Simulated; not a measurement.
Input file:

```
crystal:
  periodic: [false, false, false]
  atoms:
    - {symbol: B, position_ang: [0.498562, -0.426397, 0.548652]}
    - {symbol: F, position_ang: [1.483919, -1.200604, 0.123634]}
    - {symbol: C, position_ang: [-0.397402, 0.374166, -0.438308]}
    - {symbol: H, position_ang: [0.180360, 0.763452, -1.278642]}
    - {symbol: F, position_ang: [0.312347, -0.397880, 1.857830]}
    - {symbol: H, position_ang: [-1.147462, -0.302522, -0.863486]}
    - {symbol: H, position_ang: [-0.930424, 1.189784, 0.050219]}
basis:
  gaussian: {orbitals: def2-TZVPP}
hamiltonian: {xc: pbe0, dispersion: d4}
output: {orbitals: {seedname: orbitals}}
```

Run with:

```sh
dft run in.yaml --threads 2 --pin off --events-out ev --progress --plain --max-ram 4352MiB
```

The reactant side of a reaction path; geometry: PBE0-D4/def2-TZVP.

All numbers below come from an electronic-structure code, RKS PBE0-D4/def2-TZVPP.

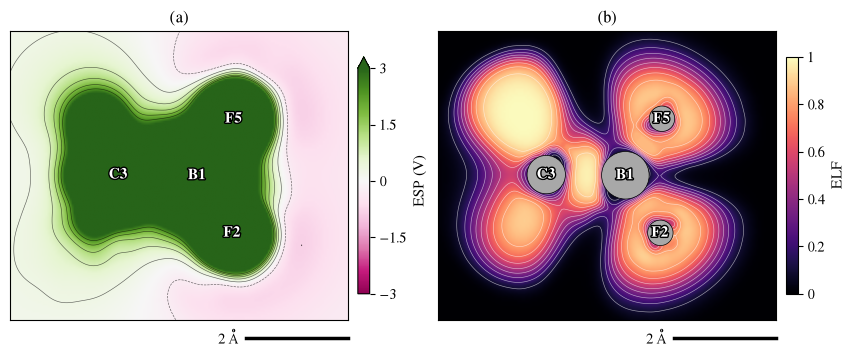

CH3BF2. (a) molecular electrostatic potential; (b) ELF on the plane of atoms F2, B1 and F5. Grey discs cover the atomic cores in the ELF map.

### What do the fields say about this system?

- The plane passes through B, F and C nuclei.
- B–F (1.32 Å): the ELF peaks at about 0.85 between the atoms, as expected for a polar covalent bond.
- C–B (1.55 Å): the ELF peaks at about 1 between the atoms; a shared electron pair.
- The ELF also peaks beside F2 and F5, away from the bonds: lone-pair regions.
- Outside the dense part of the molecule the potential is most negative (−0.8 V) near F2.

Time and hardware: the PBE0-D4/def2-TZVPP run behind this (7 atoms in its input) took 1.8 s of wall time on 2 threads of Arm Neoverse V1. The host was shared, so the time is rough. The program was a development build.
